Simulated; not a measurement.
**C8H4Hf (SMILES C#[C][Hf]([C]#C)([C]#C)[C]#C): density, localisation and related maps**

```yaml
atoms:
  - { symbol: C, position_ang: [3.0986, -1.0452, -0.8723] }
  - { symbol: C, position_ang: [1.9852, -0.6686, -0.5612] }
  - { symbol: Hf, position_ang: [0.0001, -0.0011, 0.0000] }
  - { symbol: C, position_ang: [-1.3039, -0.0721, -1.7306] }
  - { symbol: C, position_ang: [-2.0364, -0.1053, -2.7005] }
  - { symbol: C, position_ang: [0.1037, 2.0340, 0.7406] }
  - { symbol: C, position_ang: [0.1579, 3.1771, 1.1512] }
  - { symbol: C, position_ang: [-0.7845, -1.2966, 1.5514] }
  - { symbol: C, position_ang: [-1.2204, -2.0261, 2.4210] }
  - { symbol: H, position_ang: [4.0759, -1.3760, -1.1456] }
  - { symbol: H, position_ang: [-2.6791, -0.1355, -3.5522] }
  - { symbol: H, position_ang: [0.2070, 4.1801, 1.5130] }
  - { symbol: H, position_ang: [-1.6041, -2.6648, 3.1853] }
```

Geometry: PBE0-D4/def2-TZVP; core potentials replace the inner electrons of Hf.

Computed with RKS PBE0-D4/def2-TZVPP.

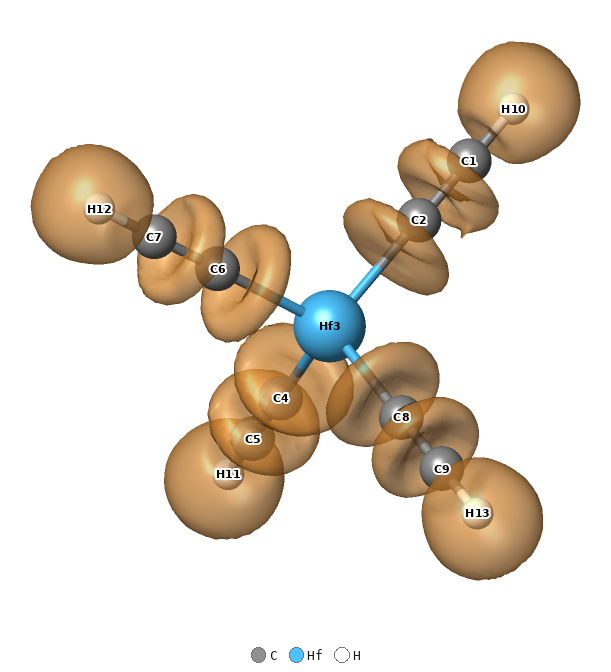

Figure 1. Isosurface of the electron localisation function at 0.8 (orange), seen at a tilt. Core shells and regions of very low density are left out.

Question: Describe the localisation domains.

Answer: The ELF exceeds this value in four regions between bonded C–C atoms (shared pairs), four regions around hydrogen nuclei and four lobes of the valence shell of C pointing towards Hf.


C–C (1.22 Å): the ELF peaks at about 0.90 between the atoms: a multiple bond. C–Hf (2.17 Å): the ELF peaks at about 0.95 in the valence shell of C, 0.7 Å from its nucleus, and is about 0.35 at the midpoint.

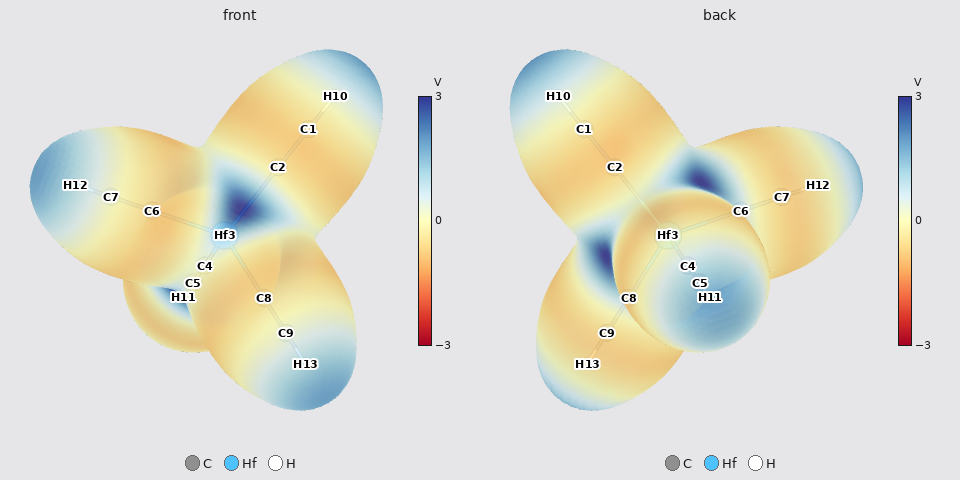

Figure 2. The electrostatic potential painted on the density surface at 0.002 e/bohr³, seen from the front and from behind; red is negative and blue positive.

Question: Describe the electrostatic potential map.

Answer: The most negative region (about −0.8 V, or −18 kcal/mol for a unit charge) lies over C1, C2, C6 and C7, the most positive (about +2.9 V, or +67 kcal/mol for a unit charge) over Hf3.

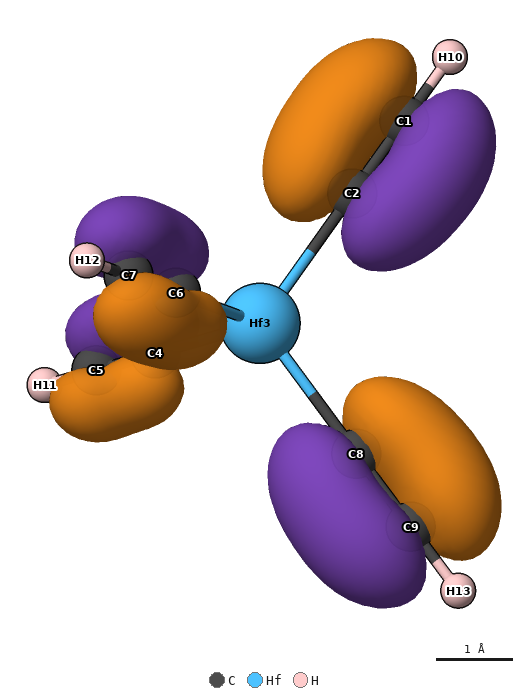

Figure 3. The HOMO at ±0.1 Å⁻³ᐟ² (orange and purple are the two phases), seen across its widest extent.

Question: Describe this orbital and give its energy.

Answer: By Hirshfeld shares it lies mainly on C1 (about 20 %), C9 (about 20 %), C8 (about 15 %), C2 (about 15 %), C7 (about 5 %) and C5 (about 5 %). It is one of a degenerate set, so its orientation is arbitrary. Its energy is −8.16 eV.

The PBE0-D4/def2-TZVPP single point behind this (13 atoms in its input) needed 6 s on one NVIDIA H100 GPU, with 2 threads of AMD EPYC 7R13. Launch command: `dft run in.yaml --threads 2 --pin off --events-out ev --progress --plain --max-ram 32768MiB --backend cuda --devices 0, --max-vram 18GiB`. The host and GPU were shared, and the program was a development build.
